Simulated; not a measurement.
Single-point calculation, with input and output: MoS$_{2}$

MoS$_{2}$ (slab, 3 atoms in the cell), computed with DFT PBE, scalar-relativistic, plane waves, PAW, spin-polarised.

Figures and captions count atoms from 1; the log counts them from 0 in places.

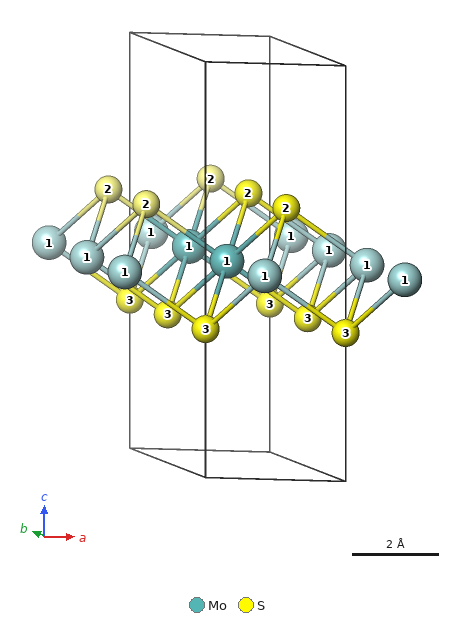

Figure 1. The input geometry (ball-and-stick view of the 1 × 2 repeat of the cell, with the vacuum cut short, seen slightly off an axis; neighbours outside the cell are drawn fainter; atoms are numbered from 1 in the order of the input). An atom can appear more than once, as a periodic image.

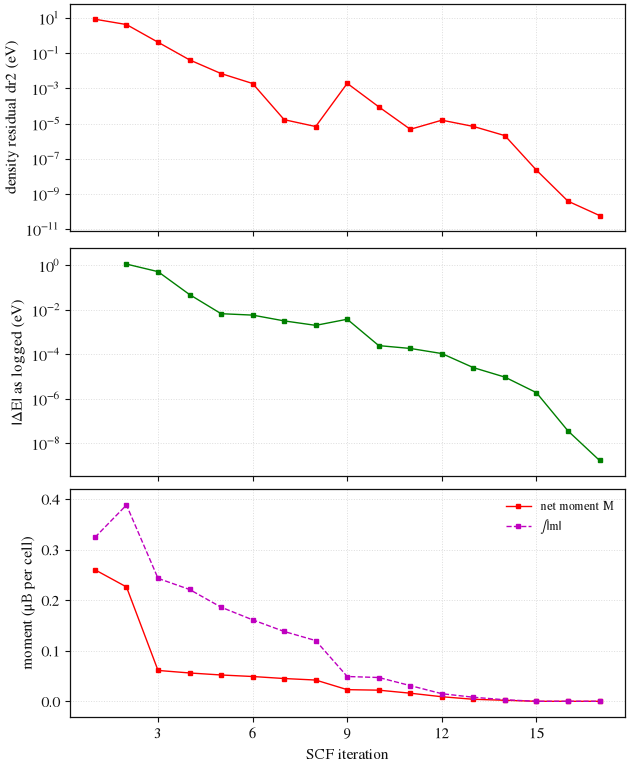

Figure 2. Convergence of the self-consistent field: density residual dr2, size of the energy change and magnetic moment against the SCF iteration. The residual falls unevenly and jumps up by a factor of two or more 2 times on the way down. The net moment goes from 0.3 to 0.0 μB per cell, and ∫|m| falls to zero.

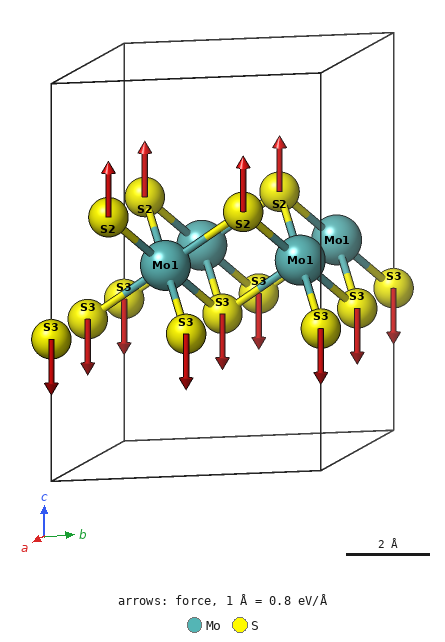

Figure 3. Forces on the atoms as red arrows (ball-and-stick view of the 2 × 2 repeat of the cell, with the vacuum cut short, seen slightly off an axis; atoms are numbered from 1 in the order of the input). The largest act on S2, S3 (1.12 eV/Å). The geometry is not a stationary point of this energy.

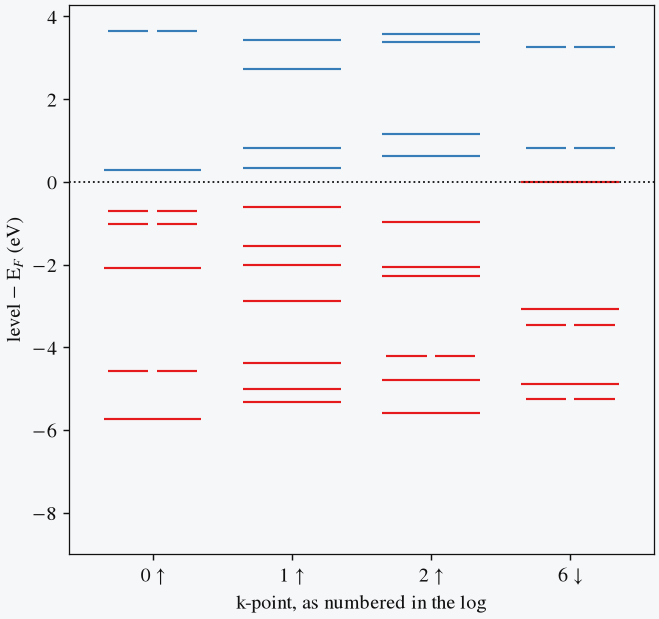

Figure 4. Kohn–Sham levels near the Fermi level (dotted) at the few k-points that the log prints; levels within 0.02 eV of each other stand side by side. The system is metallic on the full mesh.

These pictures come from the run below.

### Input
```yaml
crystal:
  lattice:
    - [3.396267, 0.0, 0.0]
    - [-1.698134, 2.941254, 0.0]
    - [0.0, 0.0, 18.0]
  atoms:
    - { symbol: Mo, position: [0.33333333, 0.66666667, 0.5], spin: 1.0 }
    - { symbol: S, position: [0.66666667, 0.33333333, 0.57771742] }
    - { symbol: S, position: [0.0, 0.0, 0.42228258] }
  periodic: [true, true, false]
basis:
  ecutwfc: 420
kpoints:
  mp_grid: { grid: [6, 6, 1] }
hamiltonian:
  xc: pbe
scf:
  occupations: { method: gaussian, width: 0.1 }
  lower_state_search: "off"
output:
  forces: true
  stress: true
  eigenvalues: true
  populations: true
magnetization:
  spin_polarized: true
```

Run as:
```bash
dft run input.yaml --threads 4 --pin off --max-ram 11264MiB --backend cpu --events-out ev --progress --plain --runs-dir out
```

### Output
```
Warning: crystal.periodic: the lattice vector that does not repeat stood 0.000° off the slab's normal, 18.000 Å along it as the deck builds it. The run solves the slab on a vector along the normal, 29.396 Å long, with every atom where it was (on the deck's vector they left 15.20 Å outside them, and the widest stretch free of ions among them is 1.40 Å). A fractional position that the run reports is one of the run's cell, which starts as this one, and not of the deck's: it goes into a deck with that cell's vectors. The slab on that cell runs as it stands in a deck that lists each atom with its symbol and moment, types crystal.periodic and leaves out crystal.checkpoint, crystal.saddle_side, crystal.structure_sha256, crystal.space_group, crystal.setting, crystal.reduce_to_primitive, crystal.supercell, crystal.defects and each atom's wyckoff. Where those keys changed the vectors of the plane, lay the indices of each lattice_plane and lattice_line anew on these rows. Along the normal they count this vector already. An outside_sphere can name other atoms there (type this run's as sites). In the order of the run's atom list the slab is: crystal.lattice: [[3.396267, 0.0, 0.0], [-1.698134, 2.941254, 0.0], [0.0, -0.0, 29.395654240000002]]; position: [0.3333333299999999, 0.6666666699999999, 0.3061677051485145]; position: [0.6666666699999999, 0.3333333299999999, 0.35375683341144104]; position: [0.0, 0.0, 0.258578576885588];
crystal.periodic: the lattice vector that does not repeat stood 0.000° off the slab's normal, 18.000 Å along it as the deck builds it. The run solves the slab on a vector along the normal, 29.396 Å long, with every atom where it was (on the deck's vector they left 15.20 Å outside them, and the widest stretch free of ions among them is 1.40 Å). A fractional position that the run reports is one of the run's cell, which starts as this one, and not of the deck's: it goes into a deck with that cell's vectors. The slab on that cell runs as it stands in a deck that lists each atom with its symbol and moment, types crystal.periodic and leaves out crystal.checkpoint, crystal.saddle_side, crystal.structure_sha256, crystal.space_group, crystal.setting, crystal.reduce_to_primitive, crystal.supercell, crystal.defects and each atom's wyckoff. Where those keys changed the vectors of the plane, lay the indices of each lattice_plane and lattice_line anew on these rows. Along the normal they count this vector already. An outside_sphere can name other atoms there (type this run's as sites). In the order of the run's atom list the slab is: crystal.lattice: [[3.396267, 0.0, 0.0], [-1.698134, 2.941254, 0.0], [0.0, -0.0, 29.395654240000002]]; position: [0.3333333299999999, 0.6666666699999999, 0.3061677051485145]; position: [0.6666666699999999, 0.3333333299999999, 0.35375683341144104]; position: [0.0, 0.0, 0.258578576885588];
Engine: dft, x86_64-unknown-linux-gnu
Pseudopotentials: kind: paw
Pseudopotential: Mo, paw, valence charge 14, recommended cutoff 420 eV (normal), Mo.paw
Pseudopotential: S, paw, valence charge 6, recommended cutoff 420 eV (normal), S.paw
Functional definition: PBE
  parameter kappa = 0.804
  parameter beta = 0.06672455060314922
  exchange = pbe_x(kappa = kappa, mu = beta*pi^2/3)
  correlation = pbe_c(beta = beta)
Crystal: 3 atoms, lattice volume = 293.642 Å³
Basis set: ecut = 420 eV, 5739 PW (Γ), exchange–correlation on 48×48×400 points (8 copies of the dense FFT grid, shifted against one another)
Bands: 18, of which v1, the nominal top of the filled ones, is band 13 counted from 1 (12 counted from 0)
Symmetry: 12 space group operations
Space group: P-3m1 (ITA 164), of the structure as read, at distance tolerance 6.6e-5 Å
Magnetic group: BNS 164.85 (UNI 1315), of the structure as read, at distance tolerance 6.6e-5 Å
k-points: 7 of 36
Non-local potential: Mo, projectors of the file, l = 0: 3, l = 1: 2, l = 2: 2, l = 3: 1
Non-local potential: S, projectors of the file, l = 0: 2, l = 1: 2, l = 2: 2
PAW form: soft (Blöchl's): semilocal exchange-correlation on the pseudo side does not see the compensation charge
PAW one-centre angular grid: Mo, 590 points (default); XC on 64 Gauss nodes
PAW one-centre angular grid: S, 110 points (default); XC on 64 Gauss nodes
Initial density: superposition of atomic densities (neutral atoms: chi_scale 0, normalization atom)
Starting moments: Σ|m| = 1 μB on 1 of 3 sites
Initial wavefunctions: pseudopotential atomic-orbital guess
Functional: x = pbe(κ = 0.804, μ = 0.2195149727645171), c = pbe(β = 0.06672455060314922)
SCF iter   1: F=—  HF=-6763.419346 eV  |F-HF|=—  |Δ(HF+E_count)|=         —  Δρ=2.88e-2 (↑2.88e-2 ↓1.52e-2)  dr2=8.47e0  dr2_m=2.85e-1  M=0.260 μB ∫|m|=0.324 μB  β_m=0.30  ethr=3.10e-3  ⟨swp⟩=12.9  Hψ=2254  notcnv=0
preconditioner: auto → none  [insulator: Δε(μ)=0.206 eV  Ē_g=9.374 eV  σ=0.100 eV  W_gap=0.50  n_scr=16 (ndim 8)  ℏωp=9.2 eV  f_vac=0.766  D(μ)=3.05/eV (n_scr^D=12)  ε∞_Penn≈2.0]
SCF iter   2: F=—  HF=-6762.269337 eV  |F-HF|=—  |Δ(HF+E_count)|=    1.15e0  Δρ=1.60e-2 (↑8.05e-3 ↓1.60e-2)  dr2=4.22e0  dr2_m=1.19e-1  M=0.226 μB ∫|m|=0.388 μB  β_m=0.30  ethr=3.10e-3  ⟨swp⟩=4.9  Hψ=873  notcnv=0  defer=8
SCF iter   3: F=—  HF=-6761.743706 eV  |F-HF|=—  |Δ(HF+E_count)|=   5.26e-1  Δρ=1.05e-2 (↑1.05e-2 ↓6.52e-3)  dr2=4.18e-1  dr2_m=1.09e-1  M=0.061 μB ∫|m|=0.243 μB  β_m=0.30  ethr=3.10e-3  ⟨swp⟩=4.1  Hψ=702  notcnv=0  defer=7
SCF iter   4: F=—  HF=-6761.694756 eV  |F-HF|=—  |Δ(HF+E_count)|=   4.90e-2  Δρ=5.69e-3 (↑4.60e-3 ↓5.69e-3)  dr2=4.15e-2  dr2_m=5.62e-2  M=0.056 μB ∫|m|=0.221 μB  β_m=0.30  ethr=1.61e-3  ⟨swp⟩=3.1  Hψ=493  notcnv=0  defer=4
SCF iter   5: F=—  HF=-6761.701515 eV  |F-HF|=—  |Δ(HF+E_count)|=   6.76e-3  Δρ=3.78e-3 (↑3.78e-3 ↓3.25e-3)  dr2=6.93e-3  dr2_m=3.19e-2  M=0.052 μB ∫|m|=0.186 μB  β_m=0.30  ethr=1.59e-4  ⟨swp⟩=3.4  Hψ=573  notcnv=0  defer=4
SCF iter   6: F=—  HF=-6761.707352 eV  |F-HF|=—  |Δ(HF+E_count)|=   5.84e-3  Δρ=2.82e-3 (↑2.35e-3 ↓2.82e-3)  dr2=1.89e-3  dr2_m=1.78e-2  M=0.049 μB ∫|m|=0.161 μB  β_m=0.30  ethr=2.67e-5  ⟨swp⟩=3.2  Hψ=469  notcnv=0  defer=4
SCF iter   7: F=—  HF=-6761.710567 eV  |F-HF|=—  |Δ(HF+E_count)|=   3.21e-3  Δρ=1.97e-3 (↑1.97e-3 ↓1.94e-3)  dr2=1.67e-5  dr2_m=1.03e-2  M=0.045 μB ∫|m|=0.138 μB  β_m=0.30  ethr=7.27e-6  ⟨swp⟩=2.4  Hψ=396  notcnv=0  defer=4
Mixer restart at iter 7: flushing history
spin-set hold released at iteration 7 (site moments contracting): the magnetisation degrees of freedom join the quasi-Newton model from the next iteration; the mixer history was flushed
SCF iter   8: F=—  HF=-6761.712584 eV  |F-HF|=—  |Δ(HF+E_count)|=   2.02e-3  Δρ=1.49e-3 (↑1.49e-3 ↓1.49e-3)  dr2=6.81e-6  dr2_m=5.97e-3  M=0.042 μB ∫|m|=0.120 μB  β_m=0.65  ethr=6.42e-8  ⟨swp⟩=3.6  Hψ=598  notcnv=0  defer=4
SCF iter   9: F=—  HF=-6761.716393 eV  |F-HF|=—  |Δ(HF+E_count)|=   3.81e-3  Δρ=4.47e-4 (↑4.47e-4 ↓1.19e-4)  dr2=1.93e-3  dr2_m=1.44e-4  M=0.023 μB ∫|m|=0.049 μB  β_m=0.48  ethr=2.62e-8  ⟨swp⟩=5.4  Hψ=858  notcnv=0  defer=4
SCF iter  10: F=—  HF=-6761.716145 eV  |F-HF|=—  |Δ(HF+E_count)|=   2.48e-4  Δρ=2.46e-4 (↑1.88e-4 ↓2.46e-4)  dr2=8.96e-5  dr2_m=1.20e-4  M=0.022 μB ∫|m|=0.047 μB  β_m=0.74  ethr=2.62e-8  ⟨swp⟩=4.6  Hψ=743  notcnv=0  defer=4
SCF iter  11: F=—  HF=-6761.716330 eV  |F-HF|=—  |Δ(HF+E_count)|=   1.85e-4  Δρ=1.30e-4 (↑1.21e-4 ↓1.30e-4)  dr2=4.74e-6  dr2_m=4.13e-5  M=0.016 μB ∫|m|=0.031 μB  β_m=0.87  ethr=2.62e-8  ⟨swp⟩=3.9  Hψ=624  notcnv=0  defer=4
SCF iter  12: F=—  HF=-6761.716439 eV  |F-HF|=—  |Δ(HF+E_count)|=   1.09e-4  Δρ=7.44e-5 (↑7.44e-5 ↓6.74e-5)  dr2=1.56e-5  dr2_m=1.12e-5  M=0.009 μB ∫|m|=0.015 μB  β_m=0.87  ethr=1.82e-8  ⟨swp⟩=4.3  Hψ=655  notcnv=0  defer=4
SCF iter  13: F=—  HF=-6761.716465 eV  |F-HF|=—  |Δ(HF+E_count)|=   2.54e-5  Δρ=4.78e-5 (↑4.78e-5 ↓3.84e-5)  dr2=6.90e-6  dr2_m=4.17e-6  M=0.004 μB ∫|m|=0.008 μB  β_m=0.89  ethr=1.82e-8  ⟨swp⟩=4.0  Hψ=633  notcnv=0  defer=4
SCF iter  14: F=—  HF=-6761.716474 eV  |F-HF|=—  |Δ(HF+E_count)|=   9.51e-6  Δρ=2.83e-5 (↑1.43e-5 ↓2.83e-5)  dr2=2.07e-6  dr2_m=8.79e-7  M=0.002 μB ∫|m|=0.003 μB  β_m=0.84  ethr=1.82e-8  ⟨swp⟩=3.0  Hψ=544  notcnv=0  defer=4
iter 15 did not close the SCF: its close was put off for a magnetic moment that had not settled (scf_convergence_deferred on its scf_iter line)
SCF iter  15: F=-6761.716476 eV  HF=-6761.716476 eV  |F-HF|=7.97e-9  |Δ(HF+E_count)|=   1.90e-6  Δρ=3.13e-6 (↑2.98e-6 ↓3.13e-6)  dr2=2.27e-8  dr2_m=2.09e-8  M=0.000 μB ∫|m|=0.000 μB  β_m=0.85  ethr=3.85e-10  ⟨swp⟩=11.9  Hψ=1989  notcnv=0
iter 16 did not close the SCF: its close was put off for a magnetic moment that had not settled (scf_convergence_deferred on its scf_iter line)
SCF iter  16: F=-6761.716476 eV  HF=-6761.716476 eV  |F-HF|=8.82e-10  |Δ(HF+E_count)|=   3.63e-8  Δρ=5.51e-7 (↑5.07e-7 ↓5.51e-7)  dr2=3.92e-10  dr2_m=6.44e-10  M=-0.000 μB ∫|m|=0.000 μB  β_m=0.88  ethr=8.71e-11  ⟨swp⟩=3.1  Hψ=976  notcnv=0
SCF iter  17: F=-6761.716476 eV  HF=-6761.716476 eV  |F-HF|=1.46e-11  |Δ(HF+E_count)|=   1.71e-9  Δρ=1.19e-7 (↑1.19e-7 ↓7.83e-8)  dr2=6.01e-11  dr2_m=1.53e-11  M=0.000 μB ∫|m|=0.000 μB  ethr=1.51e-12  ⟨swp⟩=1.5  Hψ=932  notcnv=0
WARN: the starting moments were not kept: the SCF closed with an absolute magnetisation of 6.2e-6 μB, where they sum to 1 μB in size (1 site). That is at most 0.1 of that sum. Measured as dr2_m measures the in/out step, that magnetisation stands 6.9e-12 eV from none, at or under the dr2_threshold of 1.0e-7 eV: it is no larger than a step whose dr2_m would equal this threshold. The system may hold no moment; this SCF shows only that its start led to no more than that. To try another start: raise the starting moments (crystal.atoms[].spin, magnetization.per_species, magnetization.initial_magnetization, or on a non-collinear deck that types none of these the spinor_matrix: blocks that start its atoms; where the total moment is fixed, keep their sum and leave initial_magnetization as it is; typed ones take the place of any that the run laid by itself, positive ones on a crystal's lanthanoids without a Hubbard term where scf.initial_density.shell_occupations: [] is typed) or, if the notice of its spin-set hold's release reads "site moments contracting" or "site moments show no strong build", lengthen the hold (scf.mixing.spin_hold: { on: { confirm: 4 } }). Each may lead to a state that holds a moment. A second SCF, from the converged charge density, with the starting moments and any scf.initial_density.shell_occupations laid on it anew, would have followed, and was not run: the deck does not ask for one (magnetization.retry_lost_moments is false, the default). To let it run, set magnetization.retry_lost_moments: true and run the deck again, where that key's refused combinations let it; where memory then withholds it, that run's warning says so.
SCF 1 converged in 17 iterations: F = -6761.716476 eV  dr2 = 6.01e-11
  greatest PAW one-centre occupation: 0.998 electrons in one spin orbital (limit 2), on the Mo atom at site 0 (counted from 0), in its partial waves of l = 0
SCF converged after 17 iterations
Magnetization: 0.0000 μB (13.0000 up, 13.0000 down)
Absolute magnetization: 0.0000 μB (∫|ρ↑−ρ↓|, with the PAW one-centre terms)
Spin contamination: 0.0000 ħ² per cell (⟨S²⟩ above its minimum at these occupations)
Per-site moments (μB) at R_I (Å): [(1.3758935914818207e-6, 0.9935888034040313), (6.701526176478934e-7, 0.9935888034040323), (6.701526178393613e-7, 0.9935888034040313)]
Free energy (F): -6761.716476 eV
Harris-Foulkes:  -6761.716476 eV  (|F-HF|=1.46e-11)
Internal energy: -6761.713310 eV  (E = F + TS)
E sigma→0 (E₀):  -6761.714893 eV
Entropy (-TS):   -0.003166 eV (-1.055 meV/atom)
Fermi energy:    -5.375058 eV
--- Per-component energies (eV) ---
  E_band       = -577.962422
  E_kinetic    = 653.951535
  E_local      = -38727.954128  (includes V_loc(G=0)·N_el)
  E_nonlocal   = 199.490892
  E_hartree    = 18926.512093
  E_xc         = -377.134201
  E_vxc        = -403.092353  (∫ρ·V_xc dr)
  E_paw        = -4401.589970  (= ΣΔE_a)
  E_vpaw       = -153.382940  (= ΣTr[D̂ρ^β])
  E_aug_tail   = 0.000040  (compensation charges beyond the density's cutoff)
  E_ewald      = 16965.010430
  E_smearing   = -0.003166  (= −TS)
  E_closure    = 0.000000  (closes the sum)
  Σ components = -6761.716476   (vs F -6761.716476, Δ=0.00e0)
--- Forces (eV/Å), atoms counted from 1 ---
  atom   1  Mo     0.00000000    -0.00000000     0.00000000
  atom   2  S      0.00000000     0.00000000     1.11722145
  atom   3  S     -0.00000000    -0.00000000    -1.11722145
  max |Σ_I F_I| component: 2.22e-16 eV/Å
--- 2D stress c σ (N/m, compression-positive) ---
       -1.611879       0.000000       0.000000
        0.000000      -1.611879       0.000000
        0.000000       0.000000       0.000000
  P = ½ c Tr σ = -1.6119 N/m
--- Band table (eV; the first three rows and the last of 14) ---
  k-point 0 ↑: bands = ["-67.0916", "-41.1883", "-41.1883", "-41.0213", "-19.7676", "-18.2651", "-11.1075", "-9.9498", "-9.9498", "-7.4703", "-6.3897", "-6.3897", "-6.0718", "-6.0718", "-5.0916", "-1.7246", "-1.7246", "-0.5540"]
  k-point 1 ↑: bands = ["-67.0875", "-41.2403", "-41.2002", "-41.0112", "-19.4163", "-18.2665", "-10.7113", "-10.3909", "-9.7451", "-8.2554", "-7.3931", "-6.9375", "-5.9838", "-5.0299", "-4.5580", "-2.6560", "-1.9511", "0.0085"]
  k-point 2 ↑: bands = ["-67.0793", "-41.3429", "-41.2240", "-40.9910", "-18.6818", "-18.1885", "-10.9759", "-10.1780", "-9.5868", "-9.5756", "-7.6423", "-7.4408", "-6.3519", "-4.7611", "-4.2086", "-1.9869", "-1.8065", "0.6922"]
  k-point 6 ↓: bands = ["-67.0731", "-41.3308", "-41.3308", "-40.9758", "-18.0739", "-18.0739", "-10.6173", "-10.6173", "-10.2579", "-8.8445", "-8.8445", "-8.4388", "-5.3752", "-4.5459", "-4.5459", "-2.1042", "-2.1042", "2.0643"]
--- Löwdin populations: 3 sites ---
  site symbol       q [e]    m [muB]
     0     Mo     13.5721     0.0000
     1      S      6.1171     0.0000
     2      S      6.1171     0.0000
  spilling = 0.007454 (of n_electrons = 26.000000)
```

### File populations.tsv
```
# site	symbol	l	j	q_up	q_dn
# orbitals = lowdin
# n_electrons = 26.000000
# spilling = 0.007454
0	Mo	0_4S	-	0.985106	0.985106
0	Mo	0_5S	-	0.261738	0.261738
0	Mo	1_4P	-	2.996662	2.996662
0	Mo	2_4D	-	2.542529	2.542528
1	S	0_3S	-	0.884336	0.884336
1	S	1_3P	-	2.174198	2.174198
2	S	0_3S	-	0.884336	0.884336
2	S	1_3P	-	2.174198	2.174198
```

### Summary

- outcome: converged
- electrons treated: 26
- free energy: −6761.7165 eV
- Fermi energy: −5.375 eV
- gap on the k-point mesh: none (metallic)
- net moment of the cell: 0.00 μB
- integrated absolute moment: 0.00 μB
- largest force (length of the vector): 1.117 eV/Å
- hardware: 4 threads of Intel Xeon @ 2.50GHz (Skylake/Cascade Lake), 32 GiB of memory available, shared host
- wall time: 8.5 s (CPU time 30 s)
- peak memory: 0.64 GiB

Notes on the run: some starting moments were not kept.
